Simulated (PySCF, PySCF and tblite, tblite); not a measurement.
# C₆H₉FO: telling isomers apart by computed NMR, part 3 of 4

PySCF and tblite. Atoms count from 0.

## 13. Boltzmann average, isomer C: properties at PBE0/pcSseg-1

The job: settings as JSON, then the geometry in Å.

```
{"job": {"study": "conf", "smiles": "O[C@@H]1[C@@H]2C[C@H]1[C@@H](F)C2", "search": {"seed": 477, "n_embed": 60, "ff_keep": 14, "window": 2.5, "nmax": 2, "temps": [250, 298.15, 350], "t_ref": 298.15, "order": 0.002}, "level": {"nmr": {"xc": "PBE0", "basis": "pcSseg-1"}, "j": {"xc": "B3LYP", "basis": {"default": "6-31G*", "H": "pcJ-1", "F": "pcJ-1"}, "nuclei": ["H", "F", "P", "Si", "B"]}}, "kind": "conf"}, "charge": 0, "multiplicity": 1}
O      0.909824     1.457392    -1.687031
C      0.006913     0.621510    -1.027029
C     -0.160459     0.983179     0.462817
C     -1.223700    -0.025729     0.895090
C     -0.650718    -1.283526     0.206655
F     -0.337689    -2.266911     1.119517
C      0.597695    -0.681112    -0.432819
C      1.139196     0.198644     0.706255
H      1.188206     1.036239    -2.507328
H     -0.918198     0.509005    -1.611703
H     -0.278138     2.014397     0.775315
H     -1.253457    -0.159694     1.975038
H     -2.221155     0.225953     0.538150
H     -1.333060    -1.751422    -0.510924
H      1.234680    -1.348350    -1.006412
H      2.024240     0.756537     0.418274
H      1.268822    -0.274082     1.676227
```

The program printed:

```text
conformer  sym    E(xTB)   E(DFT)   G(298.15 K)  weight  dipole/D
    1     C1      0.000    0.000    0.000   1.0000    1.775

mean shielding (ppm) by class
class atoms           250 K   298.15 K      350 K
  0 O  0            293.733    293.733    293.733
  1 C  1            104.165    104.165    104.165
  2 C  2            141.764    141.764    141.764
  3 C  3            148.551    148.551    148.551
  4 C  4             93.022     93.022     93.022
  5 F  5            377.076    377.076    377.076
  6 C  6            132.744    132.744    132.744
  7 C  7            153.716    153.716    153.716
  8 H  8             31.122     31.122     31.122
  9 H  9             27.917     27.917     27.917
 10 H  10            29.381     29.381     29.381
 11 H  11            29.912     29.912     29.912
 12 H  12            29.717     29.717     29.717
 13 H  13            26.588     26.588     26.588
 14 H  14            29.411     29.411     29.411
 15 H  15            28.779     28.779     28.779
 16 H  16            30.013     30.013     30.013
```

The search (ETKDG and KDG, MMFF94s, GFN2-xTB) embedded 60 structures, kept 2 distinct ones after the force field and 1 after xTB; 1 was carried on (window 2.5 kcal/mol at the search's own energies). Energies: PBE0/pcSseg-1 with D3(BJ).

Conformer by conformer (298 K):

```csv
no.,group,mirror pair,ΔE xTB,ΔE DFT,ΔG,weight (%),μ (D),H8–O0–C1–C2 (°),"A, B, C (GHz)"
1,C1,no,0.00,0.00,0.00,100.0,1.77,162,"4.41, 1.62, 1.53"
```

Energies in kcal/mol. ΔG holds xTB vibrations and rotation, symmetry numbers and mirror pairs.

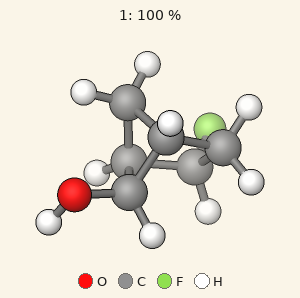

The one conformer.

Shifts against references run at the same level (17O H2O 336.1, 13C TMS 186.9, 1H TMS 31.72, 19F CFCl3 170.9 ppm of shielding), by class of atoms, at 298 K:

```csv
atoms,environment,average
C4,sp3 CH bonded to F,93.9
C1,sp3 CH bonded to O,82.8
C6,sp3 CH in a ring,54.2
C2,sp3 CH in a ring,45.2
C3,sp3 CH2 in a ring,38.4
C7,sp3 CH2 in a ring,33.2
H13,hydrogen on an sp3 CH bonded to F,5.13
H9,hydrogen on an sp3 CH bonded to O,3.80
H15,hydrogen on an sp3 CH2 in a ring,2.94
H10,hydrogen on an sp3 CH in a ring,2.34
H14,hydrogen on an sp3 CH in a ring,2.31
H12,hydrogen on an sp3 CH2 in a ring,2.00
H11,hydrogen on an sp3 CH2 in a ring,1.80
H16,hydrogen on an sp3 CH2 in a ring,1.70
H8,hydrogen on an alcohol oxygen,0.59
O0,alcohol oxygen,42.3
F5,fluorine on an sp3 carbon,-206.1
```

Couplings (Hz, B3LYP/pcJ-1+6-31G*; one pair named for each class, the eight largest averages at most for each number of bonds), from conformers that hold 100 % of the weight:

```csv
pair,bonds,average
F5–H13,2,65.0
H11–H12,2,-13.3
H15–H16,2,-7.9
F5–H11,3,34.1
F5–H12,3,13.6
H12–H13,3,8.2
H10–H15,3,3.5
H14–H15,3,3.0
F5–H14,3,2.4
H13–H14,3,1.9
H10–H11,3,1.8
H10–H14,4,6.1
H9–H16,4,5.8
F5–H9,4,-3.2
F5–H15,4,2.3
H12–H15,4,1.9
F5–H16,4,1.9
H8–H10,4,-1.6
H9–H15,4,-1.3
```

Effective distances for nuclear Overhauser effects, ⟨r⁻⁶⟩^(−1/6) as a mean over all pairs of two classes, so longer than the nearest pair where a class holds remote atoms (Å): H11···H12 1.77; H15···H16 1.79; H8···H9 2.35; H12···H13 2.41; H9···H12 2.53; H11···H16 2.54; H9···H13 2.55; H10···H12 2.65.

## 14. GFN2-xTB relaxation, isomer D, conformer 1

The job: settings as JSON, then the geometry in Å.

```
{"job": {"xc": "GFN2-xTB", "basis": "xTB", "kind": "relax"}, "charge": 0, "multiplicity": 1}
O      1.124700     1.836300    -0.551100
C      1.129000     0.548400     0.065500
C     -0.060900     0.178800     1.015300
C     -1.328900     0.448500     0.173600
C     -0.874300    -0.187900    -1.128100
F     -1.633600    -1.277800    -1.420900
C      0.523000    -0.641400    -0.739500
C      0.334800    -1.284100     0.679500
H      1.407200     2.454900     0.145600
H      2.123700     0.345900     0.502400
H     -0.040200     0.497300     2.051700
H     -2.214900    -0.056500     0.599500
H     -1.530700     1.513900     0.090100
H     -0.891000     0.501900    -1.986800
H      1.145700    -1.159000    -1.454400
H      1.233600    -1.664200     1.173600
H     -0.454400    -2.042900     0.774300
```

The program printed:

```text
step      E/eV     max force
  0    -713.23541    1.877
  1    -713.35432    0.695
  2    -713.40305    0.437
  3    -713.42703    0.337
  4    -713.43828    0.218
  5    -713.44558    0.157
  6    -713.44958    0.160
  7    -713.45367    0.168
  8    -713.45761    0.151
  9    -713.46052    0.166
 10    -713.46259    0.149
 11    -713.46480    0.123
 12    -713.46781    0.147
 13    -713.47133    0.163
 14    -713.47397    0.118
 15    -713.47527    0.064
 16    -713.47593    0.053
 17    -713.47633    0.042
 18    -713.47663    0.039
 19    -713.47663    0.039
 20    -713.47677    0.032
 21    -713.47709    0.027
 22    -713.47719    0.031
 23    -713.47758    0.034
 24    -713.47780    0.028
 25    -713.47797    0.025
 26    -713.47809    0.027
 27    -713.47827    0.028
 28    -713.47848    0.032
 29    -713.47871    0.029
 30    -713.47889    0.032
 31    -713.47901    0.030
 32    -713.47911    0.025
 33    -713.47919    0.022
 34    -713.47925    0.017
 35    -713.47929    0.015
 36    -713.47932    0.016
 37    -713.47936    0.013
 38    -713.47939    0.012
 39    -713.47941    0.012
 40    -713.47943    0.010
 41    -713.47945    0.011
 42    -713.47948    0.013
 43    -713.47950    0.011
 44    -713.47951    0.008
 45    -713.47952    0.006
 46    -713.47952    0.005
 47    -713.47953    0.004
 48    -713.47953    0.005
 49    -713.47953    0.006
 50    -713.47954    0.004
 51    -713.47954    0.005
 52    -713.47954    0.004
 53    -713.47955    0.005
 54    -713.47955    0.005
 55    -713.47955    0.004
```

Relaxing gained 0.244 eV and moved the atoms by 0.09 Å on average (rms).

## 15. Shieldings, isomer D, conformer 1: PBE0/pcSseg-1

The job: settings as JSON, then the geometry in Å.

```
{"job": {"xc": "PBE0", "basis": "pcSseg-1", "kind": "nmr", "pop": false}, "charge": 0, "multiplicity": 1}
O      1.041070     1.775048    -0.598400
C      1.101405     0.550069     0.072448
C     -0.021363     0.160358     1.064478
C     -1.270617     0.444960     0.228697
C     -0.811840    -0.178216    -1.105490
F     -1.630445    -1.218537    -1.489218
C      0.576417    -0.672959    -0.697876
C      0.289039    -1.294466     0.679247
H      1.255270     2.481367     0.020255
H      2.101451     0.374762     0.486730
H     -0.023325     0.498529     2.096837
H     -2.153033    -0.065428     0.610633
H     -1.479468     1.508612     0.132318
H     -0.790209     0.523879    -1.941766
H      1.162755    -1.174662    -1.459499
H      1.176079    -1.695166     1.162339
H     -0.530182    -2.006120     0.728358
```

The program printed:

```text
coarse grid: 14272 points
cycle   1  E = -408.4214573346  dE =  1.348e+00  |g| = 7.399e-01  |ddm| = 3.664e+00
cycle   2  E = -408.3547047979  dE =  6.675e-02  |g| = 9.950e-01  |ddm| = 1.533e+00
cycle   3  E = -408.5200598313  dE = -1.654e-01  |g| = 7.276e-02  |ddm| = 9.997e-01
cycle   4  E = -408.5207682924  dE = -7.085e-04  |g| = 4.242e-02  |ddm| = 1.023e-01
cycle   5  E = -408.5211707535  dE = -4.025e-04  |g| = 5.350e-03  |ddm| = 4.950e-02
cycle   6  E = -408.5211762999  dE = -5.546e-06  |g| = 1.234e-03  |ddm| = 6.775e-03
final grid: 138408 points
cycle   7  E = -408.5891334590  dE = -5.485e-05  |g| = 1.145e-02  |ddm| = 6.174e-02
cycle   8  E = -408.5891009638  dE =  3.250e-05  |g| = 1.733e-02  |ddm| = 2.924e-02
cycle   9  E = -408.5891620503  dE = -6.109e-05  |g| = 9.007e-04  |ddm| = 1.703e-02
cycle  10  E = -408.5891621850  dE = -1.347e-07  |g| = 3.351e-04  |ddm| = 1.130e-03
cycle  11  E = -408.5891622037  dE = -1.866e-08  |g| = 4.151e-05  |ddm| = 3.106e-04
cycle  12  E = -408.5891622040  dE = -2.894e-10  |g| = 1.416e-05  |ddm| = 5.545e-05
converged SCF energy = -408.5891622040

GIAO shielding tensors (ppm)
atom      isotropic    diamagn.    paramagn.     s11        s22        s33       span
  0 O      281.264     387.428    -106.164    237.295    267.392    339.105    101.810
  1 C      110.473     245.361    -134.888     86.950     94.788    149.681     62.731
  2 C      142.771     248.683    -105.913    128.634    139.578    160.100     31.466
  3 C      151.422     247.046     -95.624    134.255    152.903    167.108     32.853
  4 C       91.547     242.465    -150.918     54.373     74.529    145.741     91.368
  5 F      393.533     471.505     -77.972    363.189    368.204    449.207     86.018
  6 C      136.966     247.837    -110.872    121.798    138.140    150.959     29.162
  7 C      161.297     250.310     -89.014    148.984    161.872    173.034     24.051
  8 H       31.220      31.063       0.157     22.518     26.411     44.731     22.213
  9 H       27.822      31.447      -3.624     22.131     29.583     31.753      9.623
 10 H       29.518      31.717      -2.199     25.046     26.242     37.266     12.220
 11 H       29.996      29.170       0.825     26.489     27.114     36.383      9.894
 12 H       29.283      29.310      -0.027     25.566     26.888     35.395      9.829
 13 H       26.107      28.786      -2.678     21.513     27.900     28.910      7.396
 14 H       29.079      31.034      -1.954     25.176     25.978     36.084     10.908
 15 H       30.772      31.216      -0.444     26.261     28.169     37.887     11.627
 16 H       30.367      30.277       0.090     24.975     28.815     37.310     12.335
```

Run time: 20 s. Hardware: 1 thread of AMD EPYC 7B13, shared host.

In short: HOMO -7.94 eV, LUMO 1.12 eV; dipole 2.99 D.

## 16. Couplings, isomer D, conformer 1: B3LYP/pcJ-1+6-31G*

The job, as its differences from that of step 15:

```diff
@@ -1,2 +1,2 @@
-{"job": {"xc": "PBE0", "basis": "pcSseg-1", "kind": "nmr", "pop": false}, "charge": 0, "multiplicity": 1}
+{"job": {"xc": "B3LYP", "basis": {"default": "6-31G*", "H": "pcJ-1", "F": "pcJ-1"}, "nuclei": ["H", "F", "P", "Si", "B"], "kind": "j"}, "charge": 0, "multiplicity": 1}
 O      1.041070     1.775048    -0.598400
```

The program printed:

```text
coarse grid: 14272 points
cycle   1  E = -409.0068838636  dE =  1.289e+00  |g| = 8.123e-01  |ddm| = 3.579e+00
cycle   2  E = -408.8975484438  dE =  1.093e-01  |g| = 1.151e+00  |ddm| = 1.662e+00
cycle   3  E = -409.1300251517  dE = -2.325e-01  |g| = 8.332e-02  |ddm| = 1.063e+00
cycle   4  E = -409.1309847863  dE = -9.596e-04  |g| = 5.052e-02  |ddm| = 1.305e-01
cycle   5  E = -409.1315738496  dE = -5.891e-04  |g| = 5.787e-03  |ddm| = 5.979e-02
cycle   6  E = -409.1315804949  dE = -6.645e-06  |g| = 1.424e-03  |ddm| = 7.727e-03
final grid: 138408 points
cycle   7  E = -409.0869231633  dE = -8.684e-05  |g| = 9.284e-03  |ddm| = 4.375e-02
cycle   8  E = -409.0869002134  dE =  2.295e-05  |g| = 1.438e-02  |ddm| = 2.157e-02
cycle   9  E = -409.0869417651  dE = -4.155e-05  |g| = 8.968e-04  |ddm| = 1.310e-02
cycle  10  E = -409.0869418820  dE = -1.169e-07  |g| = 3.831e-04  |ddm| = 9.699e-04
cycle  11  E = -409.0869419069  dE = -2.484e-08  |g| = 4.194e-05  |ddm| = 3.340e-04
cycle  12  E = -409.0869419072  dE = -3.212e-10  |g| = 1.609e-05  |ddm| = 5.303e-05
converged SCF energy = -409.0869419072

Indirect spin-spin couplings (Hz)
  i      j    bonds     total        FC       PSO       DSO        SD
  5 F    8 H    5     -0.841    -0.076     0.882    -1.663     0.016
  5 F    9 H    4      1.232     1.611     1.077    -1.564     0.108
  5 F   10 H    4      1.146     1.370     1.324    -1.472    -0.076
  5 F   11 H    3     30.812    30.159     0.568     0.698    -0.612
  5 F   12 H    3     13.162    13.335     1.284    -1.311    -0.146
  5 F   13 H    2     66.437    63.127     7.618    -0.709    -3.600
  5 F   14 H    3      2.058     0.557     1.752    -0.215    -0.036
  5 F   15 H    4      1.931     2.404     0.947    -1.248    -0.172
  5 F   16 H    4      1.873     1.423    -0.467     1.212    -0.296
  8 H    9 H    3      1.187     1.317     0.476    -0.606         -
  8 H   11 H    5     -0.424     0.074     1.068    -1.565         -
  8 H   13 H    5     -0.488     0.041     1.086    -1.615         -
  8 H   14 H    4     -1.323    -0.574     1.603    -2.352         -
  8 H   15 H    5     -0.453    -0.040     0.937    -1.351         -
  8 H   16 H    5     -0.298     0.270     1.303    -1.871         -
  9 H   10 H    3      2.902     2.954     0.296    -0.348         -
  9 H   11 H    4      1.374     1.991     1.423    -2.039         -
  9 H   12 H    4     -0.707    -0.130     1.160    -1.737         -
  9 H   13 H    4     -1.068    -0.514     1.131    -1.685         -
  9 H   14 H    3      3.446     3.497     0.247    -0.297         -
  9 H   15 H    4      0.443    -0.117    -1.109     1.669         -
  9 H   16 H    4     -1.050    -0.460     1.332    -1.922         -
 10 H   11 H    3      1.456     1.613     0.343    -0.500         -
 10 H   12 H    3      1.719     1.841     0.324    -0.446         -
 10 H   13 H    4     -0.202     0.406     1.315    -1.923         -
 10 H   14 H    4      5.382     6.083     1.642    -2.343         -
 10 H   15 H    3      3.279     3.399     0.373    -0.492         -
 10 H   16 H    3     -0.410    -0.000     0.842    -1.252         -
 11 H   12 H    2    -12.455   -12.171     1.616    -1.901         -
 11 H   13 H    3      0.845     1.464     1.242    -1.861         -
 11 H   14 H    4     -0.232     0.378     1.394    -2.004         -
 11 H   15 H    4     -0.193     0.289     1.052    -1.534         -
 11 H   16 H    4      0.172    -0.298    -1.141     1.611         -
 12 H   13 H    3      7.843     7.575    -0.578     0.846         -
 12 H   14 H    4     -0.900    -0.280     1.354    -1.974         -
 12 H   15 H    4      1.857     2.464     1.455    -2.063         -
 12 H   16 H    4     -0.671    -0.123     1.190    -1.737         -
 13 H   14 H    3      2.115     2.182     0.168    -0.235         -
 13 H   15 H    4      0.615     1.241     1.450    -2.077         -
 13 H   16 H    4     -1.035    -0.429     1.329    -1.934         -
 14 H   15 H    3      2.846     2.959     0.338    -0.451         -
 14 H   16 H    3     -0.416    -0.024     0.795    -1.187         -
 15 H   16 H    2     -8.944    -8.578     1.777    -2.143         -
```

Wall time 30 s (1 thread of AMD EPYC 7B13, shared host).

Key values: HOMO -7.42 eV, LUMO 0.89 eV; dipole 3.05 D.

## 17. Boltzmann average, isomer D: properties at PBE0/pcSseg-1

The job: settings as JSON, then the geometry in Å.

```
{"job": {"study": "conf", "smiles": "O[C@H]1[C@@H]2C[C@H]1[C@@H](F)C2", "search": {"seed": 477, "n_embed": 60, "ff_keep": 14, "window": 2.5, "nmax": 2, "temps": [250, 298.15, 350], "t_ref": 298.15, "order": 0.002}, "level": {"nmr": {"xc": "PBE0", "basis": "pcSseg-1"}, "j": {"xc": "B3LYP", "basis": {"default": "6-31G*", "H": "pcJ-1", "F": "pcJ-1"}, "nuclei": ["H", "F", "P", "Si", "B"]}}, "kind": "conf"}, "charge": 0, "multiplicity": 1}
O      1.041070     1.775048    -0.598400
C      1.101405     0.550069     0.072448
C     -0.021363     0.160358     1.064478
C     -1.270617     0.444960     0.228697
C     -0.811840    -0.178216    -1.105490
F     -1.630445    -1.218537    -1.489218
C      0.576417    -0.672959    -0.697876
C      0.289039    -1.294466     0.679247
H      1.255270     2.481367     0.020255
H      2.101451     0.374762     0.486730
H     -0.023325     0.498529     2.096837
H     -2.153033    -0.065428     0.610633
H     -1.479468     1.508612     0.132318
H     -0.790209     0.523879    -1.941766
H      1.162755    -1.174662    -1.459499
H      1.176079    -1.695166     1.162339
H     -0.530182    -2.006120     0.728358
```

The program printed:

```text
conformer  sym    E(xTB)   E(DFT)   G(298.15 K)  weight  dipole/D
    1     C1      0.000    0.000    0.000   1.0000    2.986

mean shielding (ppm) by class
class atoms           250 K   298.15 K      350 K
  0 O  0            281.264    281.264    281.264
  1 C  1            110.473    110.473    110.473
  2 C  2             142.77     142.77     142.77
  3 C  3            151.422    151.422    151.422
  4 C  4             91.547     91.547     91.547
  5 F  5            393.533    393.533    393.533
  6 C  6            136.965    136.965    136.965
  7 C  7            161.297    161.297    161.297
  8 H  8              31.22      31.22      31.22
  9 H  9             27.822     27.822     27.822
 10 H  10            29.518     29.518     29.518
 11 H  11            29.995     29.995     29.995
 12 H  12            29.283     29.283     29.283
 13 H  13            26.107     26.107     26.107
 14 H  14            29.079     29.079     29.079
 15 H  15            30.772     30.772     30.772
 16 H  16            30.367     30.367     30.367
```

The search (ETKDG and KDG, MMFF94s, GFN2-xTB) embedded 60 structures, kept 2 distinct ones after the force field and 1 after xTB; 1 was carried on (window 2.5 kcal/mol at the search's own energies). Energies: PBE0/pcSseg-1 with D3(BJ).

Conformer by conformer (298 K):

```csv
no.,group,mirror pair,ΔE xTB,ΔE DFT,ΔG,weight (%),μ (D),H8–O0–C1–C2 (°),"A, B, C (GHz)"
1,C1,no,0.00,0.00,0.00,100.0,2.99,74,"3.41, 1.95, 1.74"
```

Energies in kcal/mol. ΔG holds xTB vibrations and rotation, symmetry numbers and mirror pairs.

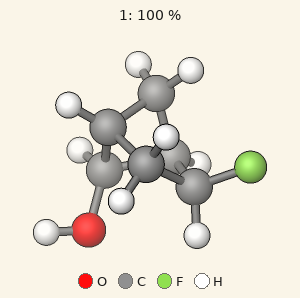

The one conformer.

Shifts against references run at the same level (17O H2O 336.1, 13C TMS 186.9, 1H TMS 31.72, 19F CFCl3 170.9 ppm of shielding), by class of atoms, at 298 K:

```csv
atoms,environment,average
C4,sp3 CH bonded to F,95.4
C1,sp3 CH bonded to O,76.5
C6,sp3 CH in a ring,50.0
C2,sp3 CH in a ring,44.2
C3,sp3 CH2 in a ring,35.5
C7,sp3 CH2 in a ring,25.6
H13,hydrogen on an sp3 CH bonded to F,5.61
H9,hydrogen on an sp3 CH bonded to O,3.89
H14,hydrogen on an sp3 CH in a ring,2.64
H12,hydrogen on an sp3 CH2 in a ring,2.43
H10,hydrogen on an sp3 CH in a ring,2.20
H11,hydrogen on an sp3 CH2 in a ring,1.72
H16,hydrogen on an sp3 CH2 in a ring,1.35
H15,hydrogen on an sp3 CH2 in a ring,0.95
H8,hydrogen on an alcohol oxygen,0.50
O0,alcohol oxygen,54.8
F5,fluorine on an sp3 carbon,-222.6
```

Couplings (Hz, B3LYP/pcJ-1+6-31G*; one pair named for each class, the eight largest averages at most for each number of bonds), from conformers that hold 100 % of the weight:

```csv
pair,bonds,average
F5–H13,2,66.4
H11–H12,2,-12.5
H15–H16,2,-8.9
F5–H11,3,30.8
F5–H12,3,13.2
H12–H13,3,7.8
H9–H14,3,3.5
H10–H15,3,3.3
H9–H10,3,2.9
H14–H15,3,2.9
H13–H14,3,2.1
H10–H14,4,5.4
F5–H15,4,1.9
F5–H16,4,1.9
H12–H15,4,1.9
H9–H11,4,1.4
H8–H14,4,-1.3
F5–H9,4,1.2
F5–H10,4,1.1
```

Effective distances for nuclear Overhauser effects, ⟨r⁻⁶⟩^(−1/6) as a mean over all pairs of two classes, so longer than the nearest pair where a class holds remote atoms (Å): H11···H12 1.78; H15···H16 1.79; H8···H9 2.32; H9···H15 2.37; H12···H13 2.40; H11···H16 2.53; H13···H14 2.63; H10···H12 2.65.

(Continued in part 4 of 4.)
